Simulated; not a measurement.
**Single-point calculation of Yb**

- system: Yb (Fm-3m, 1 atom in the cell)
- method: DFT PBEsol, scalar-relativistic, plane waves, PAW, no spin polarisation

It belongs to a series of runs on one base structure; here: volume 36.389 Å³/atom. Figures and captions count atoms from 1; the log counts them from 0 in places.

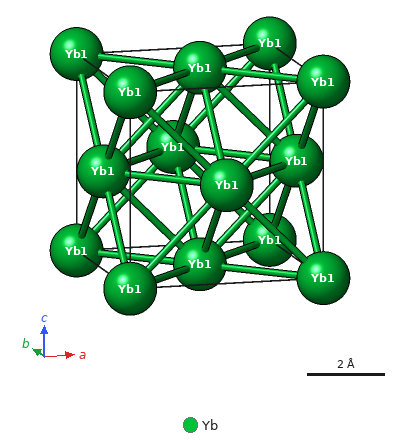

Fig. 1: The structure (ball-and-stick view of the cell 4 times as large as that of the calculation, set on its symmetry axes, seen slightly off an axis; atoms are numbered from 1 in the order of the input). Near neighbours in the crystal (not all of them lie inside the picture): Yb has 12 Yb at 3.72 Å.

Input:
```yaml
crystal:
  lattice:
    - [0.0, 2.6301376663, 2.6301376663]
    - [2.6301376663, 0.0, 2.6301376663]
    - [2.6301376663, 2.6301376663, 0.0]
  atoms:
    - { symbol: Yb, position: [0.0, 0.0, 0.0] }
basis:
  ecutwfc: 420
  ecutrho_ratio: 4
kpoints:
  mp_grid: { grid: [10, 10, 10] }
hamiltonian:
  xc: pbesol
scf:
  occupations: { method: gaussian, width: 0.05 }
output:
  forces: true
  stress: true
  eigenvalues: true
```

Command:
```bash
dft run input.yaml --threads 8 --pin off --max-ram 15360MiB --backend cpu --events-out ev --progress --plain --runs-dir out
```

Output:
```
Engine: dft, x86_64-unknown-linux-gnu
Pseudopotentials: kind: paw
Pseudopotential: Yb, paw, valence charge 24, recommended cutoff 420 eV (normal), Yb.paw
Functional definition: PBEsol
  exchange = pbesol_x
  correlation = pbesol_c
Crystal: 1 atoms, lattice volume = 36.389 Å³
Basis set: ecut = 420 eV, 725 PW (Γ), exchange–correlation on 50×50×50 points (8 copies of the dense FFT grid, shifted against one another)
Bands: 16, of which v1, the nominal top of the filled ones, is band 12 counted from 1 (11 counted from 0)
Symmetry: 48 space group operations
Space group: Fm-3m (ITA 225), of the structure as read, at distance tolerance 3.3e-5 Å
k-points: 47 of 1000
Non-local potential: Yb, projectors of the file, l = 0: 3, l = 1: 2, l = 2: 2, l = 3: 3
PAW form: soft (Blöchl's): semilocal exchange-correlation on the pseudo side does not see the compensation charge
PAW frozen core: Yb, regenerated for the run's functional, and the local potential with it (the file was generated under x = pbe(κ = 0.804, μ = 0.2195149727645171), c = pbe(β = 0.06672455060314922))
PAW one-centre angular grid: Yb, 590 points (default); XC on 64 Gauss nodes
Initial density: superposition of atomic densities (neutral atoms: chi_scale 0, normalization atom), corrected by the library's trained network
Initial wavefunctions: pseudopotential atomic-orbital guess
Functional: x = pbesol(κ = 0.804, μ = 0.12345679012345678), c = pbesol(β = 0.046)
SCF iter   1: F=—  HF=-13676.490868 eV  |F-HF|=—  |Δ(HF+E_count)|=         —  Δρ=1.19e-2  dr2=4.18e-2  ethr=1.77e-3  ⟨swp⟩=5.5  Hψ=3714  notcnv=0
preconditioner: auto → Kerker (q_TF=auto, 2.545 Å⁻¹)  [metal: Δε(μ)=0.030 eV  Ē_g=9.890 eV  σ=0.050 eV  W_gap=0.33  n_scr=14 (ndim 8)  ℏωp=28.9 eV  f_vac=0.000  D(μ)=1.18/eV (n_scr^D=14)]
SCF iter   2: F=—  HF=-13676.483212 eV  |F-HF|=—  |Δ(HF+E_count)|=   7.66e-3  Δρ=4.05e-3  dr2=5.58e-3  ethr=1.74e-4  ⟨swp⟩=2.2  Hψ=1694  notcnv=0
SCF iter   3: F=—  HF=-13676.482324 eV  |F-HF|=—  |Δ(HF+E_count)|=   8.88e-4  Δρ=2.05e-3  dr2=1.86e-3  ethr=2.33e-5  ⟨swp⟩=1.0  Hψ=754  notcnv=0
SCF iter   4: F=—  HF=-13676.481767 eV  |F-HF|=—  |Δ(HF+E_count)|=   5.57e-4  Δρ=3.60e-4  dr2=8.68e-5  ethr=7.76e-6  ⟨swp⟩=2.1  Hψ=1158  notcnv=0
SCF iter   5: F=—  HF=-13676.481821 eV  |F-HF|=—  |Δ(HF+E_count)|=   5.46e-5  Δρ=2.04e-4  dr2=1.31e-5  ethr=3.62e-7  ⟨swp⟩=2.9  Hψ=1303  notcnv=0
SCF iter   6: F=—  HF=-13676.481820 eV  |F-HF|=—  |Δ(HF+E_count)|=   1.48e-6  Δρ=1.08e-4  dr2=3.40e-6  ethr=5.46e-8  ⟨swp⟩=2.0  Hψ=1315  notcnv=0
SCF iter   7: F=—  HF=-13676.481818 eV  |F-HF|=—  |Δ(HF+E_count)|=   1.41e-6  Δρ=2.08e-5  dr2=1.76e-7  ethr=1.42e-8  ⟨swp⟩=2.0  Hψ=1102  notcnv=0
SCF iter   8: F=-13676.481818 eV  HF=-13676.481818 eV  |F-HF|=3.49e-9  |Δ(HF+E_count)|=   1.00e-7  Δρ=3.63e-6  dr2=6.60e-9  ethr=4.17e-10  ⟨swp⟩=6.2  Hψ=3903  notcnv=0
SCF 1 converged in 8 iterations: F = -13676.481818 eV  dr2 = 6.60e-9
  greatest PAW one-centre occupation: 0.997 electrons in one spin orbital (limit 2), on the Yb atom at site 0 (counted from 0), in its partial waves of l = 0
```

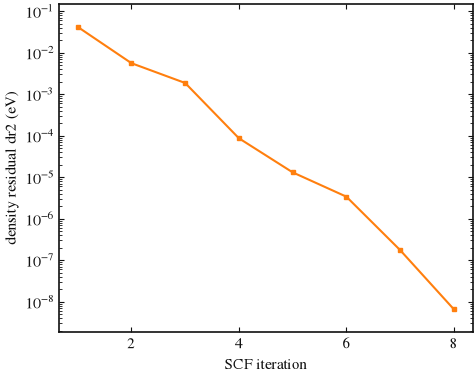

Fig. 2: Convergence of the self-consistent field: density residual dr2 against the SCF iteration. The residual falls at every step.

```
SCF converged after 8 iterations
Free energy (F): -13676.481818 eV
Harris-Foulkes:  -13676.481818 eV  (|F-HF|=3.49e-9)
Internal energy: -13676.480381 eV  (E = F + TS)
E sigma→0 (E₀):  -13676.481100 eV
Entropy (-TS):   -0.001438 eV (-1.438 meV/atom)
Fermi energy:    10.382221 eV
--- Per-component energies (eV) ---
  E_band       = -6.726816
  E_kinetic    = 353.400673
  E_local      = -6320.244738  (includes V_loc(G=0)·N_el)
  E_nonlocal   = 556.652503
  E_hartree    = 2746.081206
  E_xc         = -161.000199
  E_vxc        = -201.349038  (∫ρ·V_xc dr)
  E_paw        = -7237.883689  (= ΣΔE_a)
  E_vpaw       = 112.646534  (= ΣTr[D̂ρ^β])
  E_aug_tail   = 0.000002  (compensation charges beyond the density's cutoff)
  E_ewald      = -3614.615332
  E_core_change = 1.129194  (= ΣΔE_core)
  E_smearing   = -0.001438  (= −TS)
  E_closure    = -0.000000  (closes the sum)
  Σ components = -13676.481818   (vs F -13676.481818, Δ=0.00e0)
--- Forces (eV/Å), atoms counted from 1 ---
  atom   1  Yb    -0.00000000     0.00000000    -0.00000000
  max |Σ_I F_I| component: 4.93e-31 eV/Å
--- Stress (GPa, compression-positive) ---
       -1.949183       0.000000      -0.000000
        0.000000      -1.949183       0.000000
        0.000000      -0.000000      -1.949183
  P = ⅓ Tr σ = -1.9492 GPa (-19.492 kbar)
--- Band table (eV; the first three rows and the last of 47) ---
  k-point 0: bands = ["-41.2302", "-13.4485", "-13.4485", "-13.4485", "5.2164", "9.8995", "9.9965", "9.9965", "9.9965", "10.0943", "10.0943", "10.0943", "13.2177", "13.2177", "13.2177", "15.3284"]
  k-point 1: bands = ["-41.2287", "-13.4813", "-13.4529", "-13.4529", "5.4453", "9.9019", "9.9924", "10.0019", "10.0019", "10.0817", "10.0817", "10.0947", "12.9168", "13.3310", "13.3310", "15.1952"]
  k-point 2: bands = ["-41.2247", "-13.5658", "-13.4642", "-13.4642", "6.0943", "9.9100", "9.9819", "10.0154", "10.0154", "10.0547", "10.0547", "10.0955", "12.2576", "13.4881", "13.4881", "15.1134"]
  k-point 46: bands = ["-41.2092", "-13.6945", "-13.6356", "-13.5721", "9.8606", "9.9715", "9.9975", "9.9983", "10.0099", "10.0264", "10.0478", "10.2889", "10.9373", "11.4025", "13.4429", "17.3434"]
```

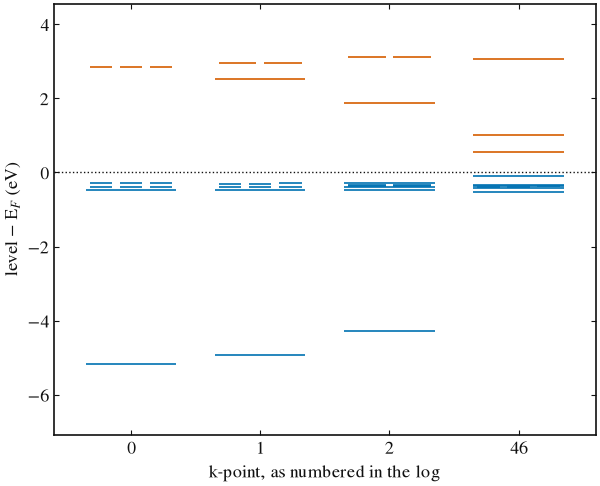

Fig. 3: Kohn–Sham levels near the Fermi level (dotted) at the few k-points that the log prints; levels within 0.02 eV of each other stand side by side. The system is metallic on the full mesh.

Summary:

| quantity | value |
| --- | --- |
| outcome | converged |
| space group (tolerance 0.01 Å) | Fm-3m (225) |
| electrons treated | 24 |
| free energy | −13676.4818 eV |
| Fermi energy | 10.382 eV |
| gap on the k-point mesh | none (metallic) |
| pressure | −1.95 GPa |
| largest force (length of the vector) | under 0.001 eV/Å |
| hardware | 8 threads of AMD EPYC 7571, 32 GiB of memory available, shared host |
| wall time | 1.1 s (CPU time 4.7 s) |
| peak memory | 0.4 GiB |
